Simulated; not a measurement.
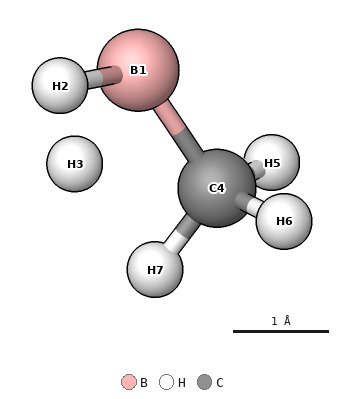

**Figure 1.** The starting structure (ball-and-stick view, seen at a tilt; atoms are numbered from 1 in the order of the input). Bond lengths as drawn: B–C 1.56 Å, B–H 1.45 Å and C–H 1.10 to 1.11 Å.

**Molecular dynamics, with input and output: CH5B (part 1 of 4)**

The run: molecular dynamics of CH5B. Method and program: RKS PBE0/def2-SVP.

It belongs to a series of runs on one base structure; here: dynamics from the highest image of the converged band. Figures and captions count atoms from 1; the log counts them from 0 in places.

The input
```yaml
crystal:
  periodic: [false, false, false]
  atoms:
    - { symbol: B, position_ang: [-0.356366, -0.651533, 0.456208] }
    - { symbol: H, position_ang: [0.923464, -0.00625, 0.65982] }
    - { symbol: H, position_ang: [0.912061, 0.601006, 0.045965] }
    - { symbol: C, position_ang: [-1.260455, -0.086586, -0.687828] }
    - { symbol: H, position_ang: [-2.195189, -0.666037, -0.720503] }
    - { symbol: H, position_ang: [-1.516065, 0.977596, -0.539834] }
    - { symbol: H, position_ang: [-0.769548, -0.168197, -1.674428] }
basis:
  gaussian: { orbitals: def2-SVP }
hamiltonian:
  xc: pbe0
md:
  timestep: 0.5
  n_steps: 200
  ensemble: nve
  temperature: 100.0
  initial_velocities: maxwell_boltzmann
  seed: 7122
```

Hardware: 1 thread of Arm Neoverse V1, 24 GiB of memory available, shared host.

Launched with:
```bash
dft run input.yaml --threads 1 --pin off --max-ram 2048MiB --backend cpu --events-out ev --progress --plain --runs-dir out
```

Log
```
Engine: dft, aarch64-unknown-linux-gnu
Functional definition: PBE0
  parameter a = 0.25
  parameter kappa = 0.804
  parameter beta = 0.06672455060314922
  exchange = (1 - a)*pbe_x(kappa = kappa, mu = beta*pi^2/3) + a*exact_x
  correlation = pbe_c(beta = beta)
604 factors; integrals over basis functions are off by at most 3.8e-4 eV
mean field evaluation 1: about -1782.8565 eV, gradient 3.8e1 eV
mean field evaluation 2: about -1782.1328 eV, gradient 4.0e1 eV
mean field evaluation 4: about -1786.4557 eV, gradient 9.8e-1 eV
mean field evaluation 8: about -1786.4596 eV, gradient 7.0e-3 eV
mean field -1786.45961827 eV, -65.6511800655 hartree, gradient 1.9e-5 eV, S^2 0.000000; 0 other end points of the search recorded, 0 dependent functions left out
the calculation of the forces begins
reference -1786.45964085 eV, -65.6511808954 hartree; 8, 8 occupied and 45, 45 virtual orbitals, 604 factors
md step     0: t =     0.00 fs  T =   100.0 K  F+E_penalty+E_count = -1786.45961827 eV  E_kin = 0.064630 eV  conserved = -1786.39498827 eV  (22 SCF iters)
these checks for a lower state are left out or cut short: starts, cluster_reference, orbital_swaps, neighbouring_geometries, increment
604 factors; integrals over basis functions are off by at most 3.8e-4 eV
mean field evaluation 16: about -1786.4577 eV, gradient 3.2e-4 eV
mean field -1786.45769176 eV, -65.6511092675 hartree, gradient 2.6e-5 eV, S^2 0.000000; 0 other end points of the search recorded, 0 dependent functions left out
the calculation of the forces begins
reference -1786.45771435 eV, -65.6511100979 hartree; 8, 8 occupied and 45, 45 virtual orbitals, 604 factors
md step     1: t =     0.50 fs  T =    97.1 K  F+E_penalty+E_count = -1786.45769176 eV  E_kin = 0.062737 eV  conserved = -1786.39495478 eV  (20 SCF iters)
[... from here on the SCF iterations and repeated set-up lines of each step are left out, up to the last step ...]
md step     2: t =     1.00 fs  T =    89.1 K  F+E_penalty+E_count = -1786.45247942 eV  E_kin = 0.057603 eV  conserved = -1786.39487599 eV  (20 SCF iters)
md step     3: t =     1.50 fs  T =    78.0 K  F+E_penalty+E_count = -1786.44520711 eV  E_kin = 0.050430 eV  conserved = -1786.39477695 eV  (21 SCF iters)
md step     4: t =     2.00 fs  T =    66.1 K  F+E_penalty+E_count = -1786.43743020 eV  E_kin = 0.042746 eV  conserved = -1786.39468462 eV  (21 SCF iters)
md step     5: t =     2.50 fs  T =    55.7 K  F+E_penalty+E_count = -1786.43060676 eV  E_kin = 0.035986 eV  conserved = -1786.39462112 eV  (20 SCF iters)
md step     6: t =     3.00 fs  T =    48.2 K  F+E_penalty+E_count = -1786.42574318 eV  E_kin = 0.031144 eV  conserved = -1786.39459960 eV  (21 SCF iters)
md step     7: t =     3.50 fs  T =    44.2 K  F+E_penalty+E_count = -1786.42318248 eV  E_kin = 0.028560 eV  conserved = -1786.39462232 eV  (21 SCF iters)
md step     8: t =     4.00 fs  T =    43.2 K  F+E_penalty+E_count = -1786.42256909 eV  E_kin = 0.027889 eV  conserved = -1786.39468030 eV  (20 SCF iters)
md step     9: t =     4.50 fs  T =    43.7 K  F+E_penalty+E_count = -1786.42299471 eV  E_kin = 0.028240 eV  conserved = -1786.39475481 eV  (22 SCF iters)
md step    10: t =     5.00 fs  T =    44.1 K  F+E_penalty+E_count = -1786.42330062 eV  E_kin = 0.028480 eV  conserved = -1786.39482071 eV  (22 SCF iters)
md step    11: t =     5.50 fs  T =    42.7 K  F+E_penalty+E_count = -1786.42247652 eV  E_kin = 0.027624 eV  conserved = -1786.39485259 eV  (22 SCF iters)
md step    12: t =     6.00 fs  T =    39.0 K  F+E_penalty+E_count = -1786.42005548 eV  E_kin = 0.025222 eV  conserved = -1786.39483386 eV  (22 SCF iters)
md step    13: t =     6.50 fs  T =    33.4 K  F+E_penalty+E_count = -1786.41636718 eV  E_kin = 0.021603 eV  conserved = -1786.39476467 eV  (22 SCF iters)
md step    14: t =     7.00 fs  T =    27.6 K  F+E_penalty+E_count = -1786.41252113 eV  E_kin = 0.017855 eV  conserved = -1786.39466658 eV  (22 SCF iters)
md step    15: t =     7.50 fs  T =    24.0 K  F+E_penalty+E_count = -1786.41006125 eV  E_kin = 0.015484 eV  conserved = -1786.39457737 eV  (22 SCF iters)
md step    16: t =     8.00 fs  T =    24.5 K  F+E_penalty+E_count = -1786.41037949 eV  E_kin = 0.015844 eV  conserved = -1786.39453571 eV  (21 SCF iters)
md step    17: t =     8.50 fs  T =    30.3 K  F+E_penalty+E_count = -1786.41412196 eV  E_kin = 0.019559 eV  conserved = -1786.39456287 eV  (20 SCF iters)
md step    18: t =     9.00 fs  T =    40.6 K  F+E_penalty+E_count = -1786.42086513 eV  E_kin = 0.026213 eV  conserved = -1786.39465172 eV  (20 SCF iters)
md step    19: t =     9.50 fs  T =    53.3 K  F+E_penalty+E_count = -1786.42922536 eV  E_kin = 0.034455 eV  conserved = -1786.39477033 eV  (22 SCF iters)
md step    20: t =    10.00 fs  T =    65.7 K  F+E_penalty+E_count = -1786.43734766 eV  E_kin = 0.042470 eV  conserved = -1786.39487751 eV  (23 SCF iters)
md step    21: t =    10.50 fs  T =    75.2 K  F+E_penalty+E_count = -1786.44354144 eV  E_kin = 0.048601 eV  conserved = -1786.39494049 eV  (22 SCF iters)
md step    22: t =    11.00 fs  T =    80.2 K  F+E_penalty+E_count = -1786.44679542 eV  E_kin = 0.051850 eV  conserved = -1786.39494534 eV  (21 SCF iters)
md step    23: t =    11.50 fs  T =    80.6 K  F+E_penalty+E_count = -1786.44700444 eV  E_kin = 0.052106 eV  conserved = -1786.39489817 eV  (20 SCF iters)
md step    24: t =    12.00 fs  T =    77.5 K  F+E_penalty+E_count = -1786.44488512 eV  E_kin = 0.050066 eV  conserved = -1786.39481899 eV  (21 SCF iters)
md step    25: t =    12.50 fs  T =    72.6 K  F+E_penalty+E_count = -1786.44166818 eV  E_kin = 0.046935 eV  conserved = -1786.39473335 eV  (22 SCF iters)
md step    26: t =    13.00 fs  T =    68.1 K  F+E_penalty+E_count = -1786.43869722 eV  E_kin = 0.044032 eV  conserved = -1786.39466476 eV  (22 SCF iters)
md step    27: t =    13.50 fs  T =    65.6 K  F+E_penalty+E_count = -1786.43705447 eV  E_kin = 0.042425 eV  conserved = -1786.39462950 eV  (22 SCF iters)
md step    28: t =    14.00 fs  T =    66.0 K  F+E_penalty+E_count = -1786.43729885 eV  E_kin = 0.042665 eV  conserved = -1786.39463397 eV  (22 SCF iters)
md step    29: t =    14.50 fs  T =    69.1 K  F+E_penalty+E_count = -1786.43936344 eV  E_kin = 0.044690 eV  conserved = -1786.39467378 eV  (21 SCF iters)
md step    30: t =    15.00 fs  T =    74.1 K  F+E_penalty+E_count = -1786.44262661 eV  E_kin = 0.047892 eV  conserved = -1786.39473468 eV  (22 SCF iters)
md step    31: t =    15.50 fs  T =    79.4 K  F+E_penalty+E_count = -1786.44614219 eV  E_kin = 0.051347 eV  conserved = -1786.39479508 eV  (22 SCF iters)
md step    32: t =    16.00 fs  T =    83.8 K  F+E_penalty+E_count = -1786.44898331 eV  E_kin = 0.054152 eV  conserved = -1786.39483110 eV  (22 SCF iters)
md step    33: t =    16.50 fs  T =    86.3 K  F+E_penalty+E_count = -1786.45061707 eV  E_kin = 0.055793 eV  conserved = -1786.39482396 eV  (22 SCF iters)
md step    34: t =    17.00 fs  T =    87.3 K  F+E_penalty+E_count = -1786.45119137 eV  E_kin = 0.056423 eV  conserved = -1786.39476846 eV  (22 SCF iters)
md step    35: t =    17.50 fs  T =    88.1 K  F+E_penalty+E_count = -1786.45160456 eV  E_kin = 0.056926 eV  conserved = -1786.39467860 eV  (22 SCF iters)
md step    36: t =    18.00 fs  T =    90.8 K  F+E_penalty+E_count = -1786.45327748 eV  E_kin = 0.058692 eV  conserved = -1786.39458563 eV  (22 SCF iters)
md step    37: t =    18.50 fs  T =    97.7 K  F+E_penalty+E_count = -1786.45766592 eV  E_kin = 0.063140 eV  conserved = -1786.39452629 eV  (21 SCF iters)
md step    38: t =    19.00 fs  T =   110.1 K  F+E_penalty+E_count = -1786.46569593 eV  E_kin = 0.071170 eV  conserved = -1786.39452569 eV  (22 SCF iters)
md step    39: t =    19.50 fs  T =   128.1 K  F+E_penalty+E_count = -1786.47738124 eV  E_kin = 0.082797 eV  conserved = -1786.39458433 eV  (21 SCF iters)
md step    40: t =    20.00 fs  T =   150.3 K  F+E_penalty+E_count = -1786.49181679 eV  E_kin = 0.097139 eV  conserved = -1786.39467751 eV  (21 SCF iters)
md step    41: t =    20.50 fs  T =   174.5 K  F+E_penalty+E_count = -1786.50755687 eV  E_kin = 0.112790 eV  conserved = -1786.39476730 eV  (26 SCF iters)
md step    42: t =    21.00 fs  T =   198.6 K  F+E_penalty+E_count = -1786.52320007 eV  E_kin = 0.128381 eV  conserved = -1786.39481911 eV  (24 SCF iters)
md step    43: t =    21.50 fs  T =   221.4 K  F+E_penalty+E_count = -1786.53792945 eV  E_kin = 0.143116 eV  conserved = -1786.39481393 eV  (24 SCF iters)
md step    44: t =    22.00 fs  T =   243.0 K  F+E_penalty+E_count = -1786.55181840 eV  E_kin = 0.157067 eV  conserved = -1786.39475168 eV  (24 SCF iters)
md step    45: t =    22.50 fs  T =   264.9 K  F+E_penalty+E_count = -1786.56584346 eV  E_kin = 0.171196 eV  conserved = -1786.39464716 eV  (23 SCF iters)
md step    46: t =    23.00 fs  T =   289.6 K  F+E_penalty+E_count = -1786.58166140 eV  E_kin = 0.187139 eV  conserved = -1786.39452240 eV  (26 SCF iters)
md step    47: t =    23.50 fs  T =   320.1 K  F+E_penalty+E_count = -1786.60126632 eV  E_kin = 0.206867 eV  conserved = -1786.39439931 eV  (27 SCF iters)
md step    48: t =    24.00 fs  T =   359.5 K  F+E_penalty+E_count = -1786.62664434 eV  E_kin = 0.232350 eV  conserved = -1786.39429452 eV  (27 SCF iters)
md step    49: t =    24.50 fs  T =   410.5 K  F+E_penalty+E_count = -1786.65951267 eV  E_kin = 0.265296 eV  conserved = -1786.39421630 eV  (27 SCF iters)
md step    50: t =    25.00 fs  T =   475.1 K  F+E_penalty+E_count = -1786.70119222 eV  E_kin = 0.307028 eV  conserved = -1786.39416384 eV  (27 SCF iters)
md step    51: t =    25.50 fs  T =   554.7 K  F+E_penalty+E_count = -1786.75263047 eV  E_kin = 0.358503 eV  conserved = -1786.39412756 eV  (25 SCF iters)
md step    52: t =    26.00 fs  T =   650.6 K  F+E_penalty+E_count = -1786.81456779 eV  E_kin = 0.420477 eV  conserved = -1786.39409122 eV  (22 SCF iters)
md step    53: t =    26.50 fs  T =   764.0 K  F+E_penalty+E_count = -1786.88781499 eV  E_kin = 0.493779 eV  conserved = -1786.39403564 eV  (22 SCF iters)
md step    54: t =    27.00 fs  T =   896.8 K  F+E_penalty+E_count = -1786.97357291 eV  E_kin = 0.579627 eV  conserved = -1786.39394623 eV  (22 SCF iters)
md step    55: t =    27.50 fs  T =  1051.9 K  F+E_penalty+E_count = -1787.07367266 eV  E_kin = 0.679848 eV  conserved = -1786.39382507 eV  (22 SCF iters)
md step    56: t =    28.00 fs  T =  1233.0 K  F+E_penalty+E_count = -1787.19056350 eV  E_kin = 0.796860 eV  conserved = -1786.39370314 eV  (22 SCF iters)
md step    57: t =    28.50 fs  T =  1444.0 K  F+E_penalty+E_count = -1787.32687312 eV  E_kin = 0.933227 eV  conserved = -1786.39364596 eV  (22 SCF iters)
md step    58: t =    29.00 fs  T =  1687.7 K  F+E_penalty+E_count = -1787.48447691 eV  E_kin = 1.090734 eV  conserved = -1786.39374270 eV  (23 SCF iters)
md step    59: t =    29.50 fs  T =  1963.8 K  F+E_penalty+E_count = -1787.66324932 eV  E_kin = 1.269172 eV  conserved = -1786.39407692 eV  (22 SCF iters)
md step    60: t =    30.00 fs  T =  2267.1 K  F+E_penalty+E_count = -1787.85993141 eV  E_kin = 1.465247 eV  conserved = -1786.39468412 eV  (22 SCF iters)
md step    61: t =    30.50 fs  T =  2587.3 K  F+E_penalty+E_count = -1788.06768745 eV  E_kin = 1.672165 eV  conserved = -1786.39552207 eV  (22 SCF iters)
md step    62: t =    31.00 fs  T =  2909.3 K  F+E_penalty+E_count = -1788.27673056 eV  E_kin = 1.880256 eV  conserved = -1786.39647452 eV  (21 SCF iters)
md step    63: t =    31.50 fs  T =  3216.1 K  F+E_penalty+E_count = -1788.47593371 eV  E_kin = 2.078550 eV  conserved = -1786.39738406 eV  (23 SCF iters)
md step    64: t =    32.00 fs  T =  3491.9 K  F+E_penalty+E_count = -1788.65491521 eV  E_kin = 2.256803 eV  conserved = -1786.39811188 eV  (23 SCF iters)
md step    65: t =    32.50 fs  T =  3724.6 K  F+E_penalty+E_count = -1788.80581983 eV  E_kin = 2.407236 eV  conserved = -1786.39858393 eV  (22 SCF iters)
md step    66: t =    33.00 fs  T =  3907.4 K  F+E_penalty+E_count = -1788.92418122 eV  E_kin = 2.525375 eV  conserved = -1786.39880646 eV  (21 SCF iters)
md step    67: t =    33.50 fs  T =  4038.3 K  F+E_penalty+E_count = -1789.00875485 eV  E_kin = 2.609925 eV  conserved = -1786.39882979 eV  (21 SCF iters)
md step    68: t =    34.00 fs  T =  4118.9 K  F+E_penalty+E_count = -1789.06075037 eV  E_kin = 2.662036 eV  conserved = -1786.39871424 eV  (21 SCF iters)
md step    69: t =    34.50 fs  T =  4153.5 K  F+E_penalty+E_count = -1789.08294556 eV  E_kin = 2.684432 eV  conserved = -1786.39851367 eV  (21 SCF iters)
md step    70: t =    35.00 fs  T =  4147.7 K  F+E_penalty+E_count = -1789.07894213 eV  E_kin = 2.680673 eV  conserved = -1786.39826915 eV  (21 SCF iters)
md step    71: t =    35.50 fs  T =  4107.4 K  F+E_penalty+E_count = -1789.05263810 eV  E_kin = 2.654630 eV  conserved = -1786.39800807 eV  (22 SCF iters)
md step    72: t =    36.00 fs  T =  4038.6 K  F+E_penalty+E_count = -1789.00791404 eV  E_kin = 2.610167 eV  conserved = -1786.39774715 eV  (22 SCF iters)
md step    73: t =    36.50 fs  T =  3947.1 K  F+E_penalty+E_count = -1788.94849186 eV  E_kin = 2.551000 eV  conserved = -1786.39749164 eV  (21 SCF iters)
md step    74: t =    37.00 fs  T =  3838.3 K  F+E_penalty+E_count = -1788.87794335 eV  E_kin = 2.480705 eV  conserved = -1786.39723865 eV  (21 SCF iters)
md step    75: t =    37.50 fs  T =  3717.8 K  F+E_penalty+E_count = -1788.79981420 eV  E_kin = 2.402835 eV  conserved = -1786.39697905 eV  (21 SCF iters)
md step    76: t =    38.00 fs  T =  3591.4 K  F+E_penalty+E_count = -1788.71781481 eV  E_kin = 2.321111 eV  conserved = -1786.39670394 eV  (22 SCF iters)
md step    77: t =    38.50 fs  T =  3465.2 K  F+E_penalty+E_count = -1788.63598094 eV  E_kin = 2.239568 eV  conserved = -1786.39641281 eV  (22 SCF iters)
md step    78: t =    39.00 fs  T =  3346.1 K  F+E_penalty+E_count = -1788.55868036 eV  E_kin = 2.162559 eV  conserved = -1786.39612129 eV  (22 SCF iters)
md step    79: t =    39.50 fs  T =  3240.8 K  F+E_penalty+E_count = -1788.49036098 eV  E_kin = 2.094499 eV  conserved = -1786.39586186 eV  (21 SCF iters)
md step    80: t =    40.00 fs  T =  3155.4 K  F+E_penalty+E_count = -1788.43503837 eV  E_kin = 2.039363 eV  conserved = -1786.39567505 eV  (23 SCF iters)
md step    81: t =    40.50 fs  T =  3094.6 K  F+E_penalty+E_count = -1788.39566310 eV  E_kin = 2.000069 eV  conserved = -1786.39559411 eV  (22 SCF iters)
md step    82: t =    41.00 fs  T =  3060.5 K  F+E_penalty+E_count = -1788.37360435 eV  E_kin = 1.977972 eV  conserved = -1786.39563215 eV  (21 SCF iters)
md step    83: t =    41.50 fs  T =  3052.2 K  F+E_penalty+E_count = -1788.36844388 eV  E_kin = 1.972662 eV  conserved = -1786.39578176 eV  (22 SCF iters)
md step    84: t =    42.00 fs  T =  3066.8 K  F+E_penalty+E_count = -1788.37808989 eV  E_kin = 1.982061 eV  conserved = -1786.39602864 eV  (22 SCF iters)
md step    85: t =    42.50 fs  T =  3098.6 K  F+E_penalty+E_count = -1788.39900993 eV  E_kin = 2.002637 eV  conserved = -1786.39637263 eV  (21 SCF iters)
md step    86: t =    43.00 fs  T =  3140.1 K  F+E_penalty+E_count = -1788.42628143 eV  E_kin = 2.029439 eV  conserved = -1786.39684282 eV  (23 SCF iters)
md step    87: t =    43.50 fs  T =  3180.8 K  F+E_penalty+E_count = -1788.45323857 eV  E_kin = 2.055741 eV  conserved = -1786.39749741 eV  (23 SCF iters)
md step    88: t =    44.00 fs  T =  3206.5 K  F+E_penalty+E_count = -1788.47073412 eV  E_kin = 2.072331 eV  conserved = -1786.39840268 eV  (22 SCF iters)
md step    89: t =    44.50 fs  T =  3197.9 K  F+E_penalty+E_count = -1788.46639553 eV  E_kin = 2.066825 eV  conserved = -1786.39957059 eV  (23 SCF iters)
md step    90: t =    45.00 fs  T =  3131.6 K  F+E_penalty+E_count = -1788.42482997 eV  E_kin = 2.023982 eV  conserved = -1786.40084775 eV  (22 SCF iters)
md step    91: t =    45.50 fs  T =  2984.2 K  F+E_penalty+E_count = -1788.33046895 eV  E_kin = 1.928696 eV  conserved = -1786.40177251 eV  (21 SCF iters)
md step    92: t =    46.00 fs  T =  2744.2 K  F+E_penalty+E_count = -1788.17508637 eV  E_kin = 1.773604 eV  conserved = -1786.40148279 eV  (23 SCF iters)
md step    93: t =    46.50 fs  T =  2431.7 K  F+E_penalty+E_count = -1787.97066306 eV  E_kin = 1.571624 eV  conserved = -1786.39903941 eV  (22 SCF iters)
md step    94: t =    47.00 fs  T =  2116.1 K  F+E_penalty+E_count = -1787.76203214 eV  E_kin = 1.367606 eV  conserved = -1786.39442655 eV  (23 SCF iters)
md step    95: t =    47.50 fs  T =  1910.1 K  F+E_penalty+E_count = -1787.62421517 eV  E_kin = 1.234483 eV  conserved = -1786.38973247 eV  (23 SCF iters)
md step    96: t =    48.00 fs  T =  1920.3 K  F+E_penalty+E_count = -1787.62947988 eV  E_kin = 1.241089 eV  conserved = -1786.38839105 eV  (23 SCF iters)
md step    97: t =    48.50 fs  T =  2175.5 K  F+E_penalty+E_count = -1787.79782246 eV  E_kin = 1.406018 eV  conserved = -1786.39180440 eV  (23 SCF iters)
md step    98: t =    49.00 fs  T =  2599.5 K  F+E_penalty+E_count = -1788.07765125 eV  E_kin = 1.680062 eV  conserved = -1786.39758885 eV  (22 SCF iters)
md step    99: t =    49.50 fs  T =  3059.3 K  F+E_penalty+E_count = -1788.37951122 eV  E_kin = 1.977255 eV  conserved = -1786.40225633 eV  (22 SCF iters)
md step   100: t =    50.00 fs  T =  3439.1 K  F+E_penalty+E_count = -1788.62696141 eV  E_kin = 2.222713 eV  conserved = -1786.40424811 eV  (22 SCF iters)
md step   101: t =    50.50 fs  T =  3679.3 K  F+E_penalty+E_count = -1788.78191258 eV  E_kin = 2.377919 eV  conserved = -1786.40399376 eV  (22 SCF iters)
md step   102: t =    51.00 fs  T =  3772.3 K  F+E_penalty+E_count = -1788.84062883 eV  E_kin = 2.438041 eV  conserved = -1786.40258791 eV  (22 SCF iters)
md step   103: t =    51.50 fs  T =  3740.6 K  F+E_penalty+E_count = -1788.81843164 eV  E_kin = 2.417543 eV  conserved = -1786.40088822 eV  (22 SCF iters)
md step   104: t =    52.00 fs  T =  3616.5 K  F+E_penalty+E_count = -1788.73670295 eV  E_kin = 2.337354 eV  conserved = -1786.39934916 eV  (23 SCF iters)
md step   105: t =    52.50 fs  T =  3431.2 K  F+E_penalty+E_count = -1788.61567172 eV  E_kin = 2.217555 eV  conserved = -1786.39811668 eV  (23 SCF iters)
md step   106: t =    53.00 fs  T =  3209.9 K  F+E_penalty+E_count = -1788.47176625 eV  E_kin = 2.074579 eV  conserved = -1786.39718712 eV  (23 SCF iters)
md step   107: t =    53.50 fs  T =  2972.1 K  F+E_penalty+E_count = -1788.31738045 eV  E_kin = 1.920879 eV  conserved = -1786.39650148 eV  (22 SCF iters)
md step   108: t =    54.00 fs  T =  2731.8 K  F+E_penalty+E_count = -1788.16158204 eV  E_kin = 1.765592 eV  conserved = -1786.39599031 eV  (24 SCF iters)
```

Run time: the PBE0/def2-SVP dynamics run behind this (7 atoms in its input) needed 3.3 min on one thread of Arm Neoverse V1. The machine was shared, and the program was a development build.
